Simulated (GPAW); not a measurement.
# Fe₃RhN: crystal density minus free atoms

Fe₃RhN, cubic, space group Pm3̄m (No. 221); a = 3.850 Å. The map shows the electron density less that of free, spherical, neutral atoms set at the same places, in a plane through a Fe atom and its nearest N neighbour. It comes from a density by PBE in GPAW (a 550 eV cutoff and 6 × 6 × 6 k-points). The geometry is the one relaxed with PBE. The run is spin-polarised and started ferromagnetic. Orange marks more electrons than in the free atoms, purple fewer; grey discs hide the 0.65 Å about each nucleus in or near the plane.

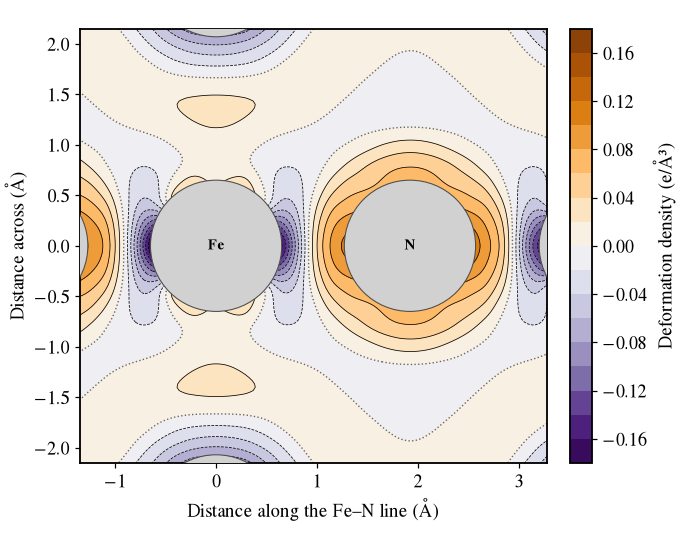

Fe and N are 1.93 Å apart. Halfway between them the deformation density is 0.033 e/Å³. Summed over the region nearest to each atom, the charges are N −0.28 e, Fe +0.06 e and Rh +0.11 e (positive: electrons lost). In the whole cell, more than half an ångström from the nuclei, the deformation density runs from −0.307 to 0.133 e/Å³. The run says nothing on whether this crystal structure is the stable one.

Values given without a source come from calculations.

Run time: 26 s on 4 MPI ranks of Arm Neoverse V1, shared host (GPAW, SCF and density, PBE, spin-polarised, Fe3RhN, 5 atoms, k-mesh 6×6×6, cutoff 550 eV).
